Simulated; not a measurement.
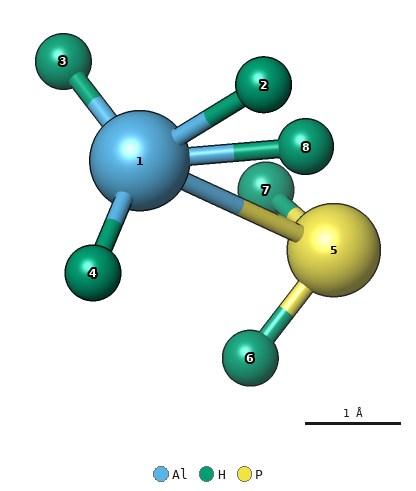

*The structure as given in the input (ball-and-stick view, seen at a tilt; atoms are numbered from 1 in the order of the input). Sticks mark near contacts.*

Bond lengths as drawn: Al–H 1.59 to 1.75 Å, Al–P 2.66 Å and H–P 1.44 Å.

**AlPH$_{6}$: molecular dynamics (part 1 of 3)**

AlPH$_{6}$, computed with RKS PBE/def2-SVP.

It belongs to a series of runs on one base structure; here: dynamics from the highest image of the converged band. Figures and captions count atoms from 1; the log counts them from 0 in places.

## Log
```
Engine: dft, aarch64-unknown-linux-gnu
Functional definition: PBE
  parameter kappa = 0.804
  parameter beta = 0.06672455060314922
  exchange = pbe_x(kappa = kappa, mu = beta*pi^2/3)
  correlation = pbe_c(beta = beta)
748 factors; their error is unknown
mean field evaluation 1: about -15966.8584 eV, gradient 1.5e1 eV
mean field evaluation 2: about -15967.6443 eV, gradient 7.7e0 eV
mean field evaluation 4: about -15967.8994 eV, gradient 4.7e-1 eV
mean field evaluation 8: about -15967.8762 eV, gradient 8.5e-2 eV
mean field -15967.87617803 eV, -586.8086261273 hartree, gradient 4.8e-5 eV, S^2 0.000000; 0 other end points of the search recorded, 0 dependent functions left out
the calculation of the forces begins
reference -15967.87621494 eV, -586.8086274840 hartree; 17, 17 occupied and 49, 49 virtual orbitals, 748 factors
md step     0: t =     0.00 fs  T =   300.0 K  F+E_penalty+E_count = -15967.87617803 eV  E_kin = 0.232668 eV  conserved = -15967.64351003 eV  (23 SCF iters)
these checks for a lower state are left out or cut short: starts, cluster_reference, orbital_swaps, neighbouring_geometries, increment
748 factors; their error is unknown
mean field evaluation 16: about -15967.8960 eV, gradient 6.1e-1 eV
mean field -15967.87286587 eV, -586.8085044077 hartree, gradient 1.8e-5 eV, S^2 0.000000; 0 other end points of the search recorded, 0 dependent functions left out
the calculation of the forces begins
reference -15967.87290282 eV, -586.8085057656 hartree; 17, 17 occupied and 49, 49 virtual orbitals, 748 factors
md step     1: t =     0.50 fs  T =   295.8 K  F+E_penalty+E_count = -15967.87286587 eV  E_kin = 0.229399 eV  conserved = -15967.64346670 eV  (27 SCF iters)
[... from here on the SCF iterations and repeated set-up lines of each step are left out, up to the last step ...]
md step     2: t =     1.00 fs  T =   283.9 K  F+E_penalty+E_count = -15967.86353865 eV  E_kin = 0.220150 eV  conserved = -15967.64338838 eV  (27 SCF iters)
md step     3: t =     1.50 fs  T =   265.7 K  F+E_penalty+E_count = -15967.84935923 eV  E_kin = 0.206072 eV  conserved = -15967.64328759 eV  (27 SCF iters)
md step     4: t =     2.00 fs  T =   243.3 K  F+E_penalty+E_count = -15967.83186505 eV  E_kin = 0.188688 eV  conserved = -15967.64317676 eV  (26 SCF iters)
md step     5: t =     2.50 fs  T =   218.8 K  F+E_penalty+E_count = -15967.81277252 eV  E_kin = 0.169706 eV  conserved = -15967.64306684 eV  (27 SCF iters)
md step     6: t =     3.00 fs  T =   194.5 K  F+E_penalty+E_count = -15967.79380221 eV  E_kin = 0.150836 eV  conserved = -15967.64296656 eV  (27 SCF iters)
md step     7: t =     3.50 fs  T =   172.3 K  F+E_penalty+E_count = -15967.77653575 eV  E_kin = 0.133653 eV  conserved = -15967.64288242 eV  (27 SCF iters)
md step     8: t =     4.00 fs  T =   154.1 K  F+E_penalty+E_count = -15967.76230663 eV  E_kin = 0.119488 eV  conserved = -15967.64281889 eV  (27 SCF iters)
md step     9: t =     4.50 fs  T =   141.0 K  F+E_penalty+E_count = -15967.75212338 eV  E_kin = 0.109344 eV  conserved = -15967.64277919 eV  (27 SCF iters)
md step    10: t =     5.00 fs  T =   133.9 K  F+E_penalty+E_count = -15967.74661880 eV  E_kin = 0.103854 eV  conserved = -15967.64276473 eV  (27 SCF iters)
md step    11: t =     5.50 fs  T =   133.1 K  F+E_penalty+E_count = -15967.74602376 eV  E_kin = 0.103248 eV  conserved = -15967.64277599 eV  (27 SCF iters)
md step    12: t =     6.00 fs  T =   138.4 K  F+E_penalty+E_count = -15967.75016006 eV  E_kin = 0.107348 eV  conserved = -15967.64281231 eV  (27 SCF iters)
md step    13: t =     6.50 fs  T =   149.0 K  F+E_penalty+E_count = -15967.75845289 eV  E_kin = 0.115581 eV  conserved = -15967.64287191 eV  (27 SCF iters)
md step    14: t =     7.00 fs  T =   163.8 K  F+E_penalty+E_count = -15967.76996400 eV  E_kin = 0.127013 eV  conserved = -15967.64295145 eV  (27 SCF iters)
md step    15: t =     7.50 fs  T =   181.0 K  F+E_penalty+E_count = -15967.78345033 eV  E_kin = 0.140404 eV  conserved = -15967.64304584 eV  (27 SCF iters)
md step    16: t =     8.00 fs  T =   199.0 K  F+E_penalty+E_count = -15967.79745271 eV  E_kin = 0.154305 eV  conserved = -15967.64314747 eV  (27 SCF iters)
md step    17: t =     8.50 fs  T =   215.6 K  F+E_penalty+E_count = -15967.81042159 eV  E_kin = 0.167175 eV  conserved = -15967.64324635 eV  (23 SCF iters)
md step    18: t =     9.00 fs  T =   228.9 K  F+E_penalty+E_count = -15967.82088035 eV  E_kin = 0.177550 eV  conserved = -15967.64332995 eV  (27 SCF iters)
md step    19: t =     9.50 fs  T =   237.6 K  F+E_penalty+E_count = -15967.82762350 eV  E_kin = 0.184239 eV  conserved = -15967.64338450 eV  (27 SCF iters)
md step    20: t =    10.00 fs  T =   240.5 K  F+E_penalty+E_count = -15967.82993178 eV  E_kin = 0.186535 eV  conserved = -15967.64339638 eV  (27 SCF iters)
md step    21: t =    10.50 fs  T =   237.8 K  F+E_penalty+E_count = -15967.82777499 eV  E_kin = 0.184419 eV  conserved = -15967.64335556 eV  (27 SCF iters)
md step    22: t =    11.00 fs  T =   230.4 K  F+E_penalty+E_count = -15967.82195525 eV  E_kin = 0.178695 eV  conserved = -15967.64325985 eV  (27 SCF iters)
md step    23: t =    11.50 fs  T =   220.5 K  F+E_penalty+E_count = -15967.81413198 eV  E_kin = 0.171016 eV  conserved = -15967.64311607 eV  (27 SCF iters)
md step    24: t =    12.00 fs  T =   211.1 K  F+E_penalty+E_count = -15967.80668795 eV  E_kin = 0.163743 eV  conserved = -15967.64294448 eV  (27 SCF iters)
md step    25: t =    12.50 fs  T =   205.8 K  F+E_penalty+E_count = -15967.80240665 eV  E_kin = 0.159631 eV  conserved = -15967.64277523 eV  (27 SCF iters)
md step    26: t =    13.00 fs  T =   208.1 K  F+E_penalty+E_count = -15967.80399884 eV  E_kin = 0.161357 eV  conserved = -15967.64264225 eV  (27 SCF iters)
md step    27: t =    13.50 fs  T =   220.5 K  F+E_penalty+E_count = -15967.81357296 eV  E_kin = 0.170997 eV  conserved = -15967.64257610 eV  (27 SCF iters)
md step    28: t =    14.00 fs  T =   244.5 K  F+E_penalty+E_count = -15967.83218098 eV  E_kin = 0.189589 eV  conserved = -15967.64259167 eV  (27 SCF iters)
md step    29: t =    14.50 fs  T =   279.7 K  F+E_penalty+E_count = -15967.85958835 eV  E_kin = 0.216903 eV  conserved = -15967.64268485 eV  (27 SCF iters)
md step    30: t =    15.00 fs  T =   324.3 K  F+E_penalty+E_count = -15967.89434038 eV  E_kin = 0.251507 eV  conserved = -15967.64283364 eV  (27 SCF iters)
md step    31: t =    15.50 fs  T =   375.3 K  F+E_penalty+E_count = -15967.93410753 eV  E_kin = 0.291104 eV  conserved = -15967.64300351 eV  (27 SCF iters)
md step    32: t =    16.00 fs  T =   429.4 K  F+E_penalty+E_count = -15967.97620673 eV  E_kin = 0.333046 eV  conserved = -15967.64316032 eV  (27 SCF iters)
md step    33: t =    16.50 fs  T =   483.3 K  F+E_penalty+E_count = -15968.01813617 eV  E_kin = 0.374859 eV  conserved = -15967.64327750 eV  (27 SCF iters)
md step    34: t =    17.00 fs  T =   534.6 K  F+E_penalty+E_count = -15968.05799278 eV  E_kin = 0.414650 eV  conserved = -15967.64334229 eV  (27 SCF iters)
md step    35: t =    17.50 fs  T =   581.9 K  F+E_penalty+E_count = -15968.09468626 eV  E_kin = 0.451331 eV  conserved = -15967.64335509 eV  (24 SCF iters)
md step    36: t =    18.00 fs  T =   624.9 K  F+E_penalty+E_count = -15968.12794073 eV  E_kin = 0.484613 eV  conserved = -15967.64332789 eV  (27 SCF iters)
md step    37: t =    18.50 fs  T =   663.8 K  F+E_penalty+E_count = -15968.15811941 eV  E_kin = 0.514840 eV  conserved = -15967.64327922 eV  (27 SCF iters)
md step    38: t =    19.00 fs  T =   699.8 K  F+E_penalty+E_count = -15968.18594571 eV  E_kin = 0.542717 eV  conserved = -15967.64322844 eV  (27 SCF iters)
md step    39: t =    19.50 fs  T =   733.7 K  F+E_penalty+E_count = -15968.21220682 eV  E_kin = 0.569016 eV  conserved = -15967.64319111 eV  (27 SCF iters)
md step    40: t =    20.00 fs  T =   766.4 K  F+E_penalty+E_count = -15968.23752461 eV  E_kin = 0.594352 eV  conserved = -15967.64317228 eV  (26 SCF iters)
md step    41: t =    20.50 fs  T =   798.3 K  F+E_penalty+E_count = -15968.26227746 eV  E_kin = 0.619113 eV  conserved = -15967.64316434 eV  (25 SCF iters)
md step    42: t =    21.00 fs  T =   829.8 K  F+E_penalty+E_count = -15968.28671171 eV  E_kin = 0.643563 eV  conserved = -15967.64314910 eV  (25 SCF iters)
md step    43: t =    21.50 fs  T =   861.4 K  F+E_penalty+E_count = -15968.31120477 eV  E_kin = 0.668097 eV  conserved = -15967.64310770 eV  (25 SCF iters)
md step    44: t =    22.00 fs  T =   894.2 K  F+E_penalty+E_count = -15968.33652071 eV  E_kin = 0.693483 eV  conserved = -15967.64303785 eV  (25 SCF iters)
md step    45: t =    22.50 fs  T =   929.5 K  F+E_penalty+E_count = -15968.36381045 eV  E_kin = 0.720844 eV  conserved = -15967.64296597 eV  (26 SCF iters)
md step    46: t =    23.00 fs  T =   968.7 K  F+E_penalty+E_count = -15968.39419257 eV  E_kin = 0.751254 eV  conserved = -15967.64293904 eV  (26 SCF iters)
md step    47: t =    23.50 fs  T =  1012.3 K  F+E_penalty+E_count = -15968.42805491 eV  E_kin = 0.785062 eV  conserved = -15967.64299289 eV  (26 SCF iters)
md step    48: t =    24.00 fs  T =  1059.1 K  F+E_penalty+E_count = -15968.46454234 eV  E_kin = 0.821421 eV  conserved = -15967.64312142 eV  (26 SCF iters)
md step    49: t =    24.50 fs  T =  1106.8 K  F+E_penalty+E_count = -15968.50166878 eV  E_kin = 0.858392 eV  conserved = -15967.64327713 eV  (26 SCF iters)
md step    50: t =    25.00 fs  T =  1152.2 K  F+E_penalty+E_count = -15968.53703707 eV  E_kin = 0.893633 eV  conserved = -15967.64340391 eV  (26 SCF iters)
md step    51: t =    25.50 fs  T =  1193.0 K  F+E_penalty+E_count = -15968.56868840 eV  E_kin = 0.925217 eV  conserved = -15967.64347172 eV  (26 SCF iters)
md step    52: t =    26.00 fs  T =  1227.6 K  F+E_penalty+E_count = -15968.59556971 eV  E_kin = 0.952083 eV  conserved = -15967.64348627 eV  (26 SCF iters)
md step    53: t =    26.50 fs  T =  1255.8 K  F+E_penalty+E_count = -15968.61745517 eV  E_kin = 0.973978 eV  conserved = -15967.64347671 eV  (26 SCF iters)
md step    54: t =    27.00 fs  T =  1277.8 K  F+E_penalty+E_count = -15968.63450229 eV  E_kin = 0.991028 eV  conserved = -15967.64347432 eV  (25 SCF iters)
md step    55: t =    27.50 fs  T =  1293.6 K  F+E_penalty+E_count = -15968.64675719 eV  E_kin = 1.003260 eV  conserved = -15967.64349752 eV  (26 SCF iters)
md step    56: t =    28.00 fs  T =  1302.7 K  F+E_penalty+E_count = -15968.65385991 eV  E_kin = 1.010317 eV  conserved = -15967.64354337 eV  (26 SCF iters)
md step    57: t =    28.50 fs  T =  1304.2 K  F+E_penalty+E_count = -15968.65508908 eV  E_kin = 1.011503 eV  conserved = -15967.64358565 eV  (25 SCF iters)
md step    58: t =    29.00 fs  T =  1297.4 K  F+E_penalty+E_count = -15968.64977225 eV  E_kin = 1.006190 eV  conserved = -15967.64358209 eV  (26 SCF iters)
md step    59: t =    29.50 fs  T =  1282.2 K  F+E_penalty+E_count = -15968.63795042 eV  E_kin = 0.994459 eV  conserved = -15967.64349121 eV  (25 SCF iters)
md step    60: t =    30.00 fs  T =  1260.6 K  F+E_penalty+E_count = -15968.62101026 eV  E_kin = 0.977709 eV  conserved = -15967.64330124 eV  (26 SCF iters)
md step    61: t =    30.50 fs  T =  1236.2 K  F+E_penalty+E_count = -15968.60183742 eV  E_kin = 0.958781 eV  conserved = -15967.64305606 eV  (25 SCF iters)
md step    62: t =    31.00 fs  T =  1213.7 K  F+E_penalty+E_count = -15968.58412710 eV  E_kin = 0.941278 eV  conserved = -15967.64284885 eV  (26 SCF iters)
md step    63: t =    31.50 fs  T =  1196.8 K  F+E_penalty+E_count = -15968.57098764 eV  E_kin = 0.928220 eV  conserved = -15967.64276798 eV  (25 SCF iters)
md step    64: t =    32.00 fs  T =  1187.3 K  F+E_penalty+E_count = -15968.56363631 eV  E_kin = 0.920803 eV  conserved = -15967.64283371 eV  (25 SCF iters)
md step    65: t =    32.50 fs  T =  1183.8 K  F+E_penalty+E_count = -15968.56110022 eV  E_kin = 0.918114 eV  conserved = -15967.64298615 eV  (25 SCF iters)
md step    66: t =    33.00 fs  T =  1183.6 K  F+E_penalty+E_count = -15968.56109492 eV  E_kin = 0.917959 eV  conserved = -15967.64313636 eV  (26 SCF iters)
md step    67: t =    33.50 fs  T =  1183.8 K  F+E_penalty+E_count = -15968.56135040 eV  E_kin = 0.918124 eV  conserved = -15967.64322655 eV  (26 SCF iters)
md step    68: t =    34.00 fs  T =  1182.7 K  F+E_penalty+E_count = -15968.56049227 eV  E_kin = 0.917241 eV  conserved = -15967.64325160 eV  (26 SCF iters)
md step    69: t =    34.50 fs  T =  1179.7 K  F+E_penalty+E_count = -15968.55813354 eV  E_kin = 0.914892 eV  conserved = -15967.64324192 eV  (26 SCF iters)
md step    70: t =    35.00 fs  T =  1174.9 K  F+E_penalty+E_count = -15968.55440962 eV  E_kin = 0.911174 eV  conserved = -15967.64323546 eV  (26 SCF iters)
md step    71: t =    35.50 fs  T =  1168.4 K  F+E_penalty+E_count = -15968.54938353 eV  E_kin = 0.906127 eV  conserved = -15967.64325669 eV  (26 SCF iters)
md step    72: t =    36.00 fs  T =  1159.6 K  F+E_penalty+E_count = -15968.54265540 eV  E_kin = 0.899348 eV  conserved = -15967.64330732 eV  (26 SCF iters)
md step    73: t =    36.50 fs  T =  1147.5 K  F+E_penalty+E_count = -15968.53334580 eV  E_kin = 0.889983 eV  conserved = -15967.64336330 eV  (25 SCF iters)
md step    74: t =    37.00 fs  T =  1130.9 K  F+E_penalty+E_count = -15968.52049073 eV  E_kin = 0.877109 eV  conserved = -15967.64338140 eV  (24 SCF iters)
md step    75: t =    37.50 fs  T =  1109.4 K  F+E_penalty+E_count = -15968.50372920 eV  E_kin = 0.860410 eV  conserved = -15967.64331923 eV  (26 SCF iters)
md step    76: t =    38.00 fs  T =  1084.1 K  F+E_penalty+E_count = -15968.48395490 eV  E_kin = 0.840788 eV  conserved = -15967.64316729 eV  (26 SCF iters)
md step    77: t =    38.50 fs  T =  1057.9 K  F+E_penalty+E_count = -15968.46344157 eV  E_kin = 0.820469 eV  conserved = -15967.64297303 eV  (26 SCF iters)
md step    78: t =    39.00 fs  T =  1034.5 K  F+E_penalty+E_count = -15968.44510624 eV  E_kin = 0.802281 eV  conserved = -15967.64282507 eV  (26 SCF iters)
md step    79: t =    39.50 fs  T =  1016.5 K  F+E_penalty+E_count = -15968.43118287 eV  E_kin = 0.788391 eV  conserved = -15967.64279219 eV  (25 SCF iters)
md step    80: t =    40.00 fs  T =  1004.9 K  F+E_penalty+E_count = -15968.42221312 eV  E_kin = 0.779347 eV  conserved = -15967.64286642 eV  (25 SCF iters)
md step    81: t =    40.50 fs  T =   998.2 K  F+E_penalty+E_count = -15968.41715577 eV  E_kin = 0.774183 eV  conserved = -15967.64297285 eV  (25 SCF iters)
md step    82: t =    41.00 fs  T =   994.7 K  F+E_penalty+E_count = -15968.41447520 eV  E_kin = 0.771440 eV  conserved = -15967.64303560 eV  (25 SCF iters)
md step    83: t =    41.50 fs  T =   993.1 K  F+E_penalty+E_count = -15968.41327493 eV  E_kin = 0.770245 eV  conserved = -15967.64303001 eV  (24 SCF iters)
md step    84: t =    42.00 fs  T =   993.7 K  F+E_penalty+E_count = -15968.41368479 eV  E_kin = 0.770699 eV  conserved = -15967.64298574 eV  (25 SCF iters)
md step    85: t =    42.50 fs  T =   997.3 K  F+E_penalty+E_count = -15968.41642027 eV  E_kin = 0.773464 eV  conserved = -15967.64295646 eV  (24 SCF iters)
md step    86: t =    43.00 fs  T =  1004.4 K  F+E_penalty+E_count = -15968.42195381 eV  E_kin = 0.778966 eV  conserved = -15967.64298732 eV  (24 SCF iters)
md step    87: t =    43.50 fs  T =  1014.4 K  F+E_penalty+E_count = -15968.42980262 eV  E_kin = 0.786707 eV  conserved = -15967.64309569 eV  (26 SCF iters)
md step    88: t =    44.00 fs  T =  1025.0 K  F+E_penalty+E_count = -15968.43825176 eV  E_kin = 0.794987 eV  conserved = -15967.64326433 eV  (25 SCF iters)
md step    89: t =    44.50 fs  T =  1033.0 K  F+E_penalty+E_count = -15968.44463278 eV  E_kin = 0.801188 eV  conserved = -15967.64344451 eV  (26 SCF iters)
md step    90: t =    45.00 fs  T =  1034.8 K  F+E_penalty+E_count = -15968.44610867 eV  E_kin = 0.802540 eV  conserved = -15967.64356871 eV  (26 SCF iters)
md step    91: t =    45.50 fs  T =  1027.8 K  F+E_penalty+E_count = -15968.44072892 eV  E_kin = 0.797148 eV  conserved = -15967.64358097 eV  (26 SCF iters)
md step    92: t =    46.00 fs  T =  1011.9 K  F+E_penalty+E_count = -15968.42828195 eV  E_kin = 0.784808 eV  conserved = -15967.64347387 eV  (26 SCF iters)
md step    93: t =    46.50 fs  T =   989.1 K  F+E_penalty+E_count = -15968.41038914 eV  E_kin = 0.767084 eV  conserved = -15967.64330471 eV  (23 SCF iters)
md step    94: t =    47.00 fs  T =   962.5 K  F+E_penalty+E_count = -15968.38962784 eV  E_kin = 0.746464 eV  conserved = -15967.64316354 eV  (26 SCF iters)
md step    95: t =    47.50 fs  T =   934.9 K  F+E_penalty+E_count = -15968.36820389 eV  E_kin = 0.725103 eV  conserved = -15967.64310089 eV  (26 SCF iters)
```

Cost: the PBE/def2-SVP dynamics run behind this (8 atoms in its input) took 3.9 min of wall time on one thread of Arm Neoverse V2, with a peak memory of 0.1 GiB. The command was `dft run input.yaml --threads 1 --pin off --max-ram 2048MiB --backend cpu --events-out ev --progress --plain --runs-dir out`. The host was shared, so the time is rough. The program was a development build.
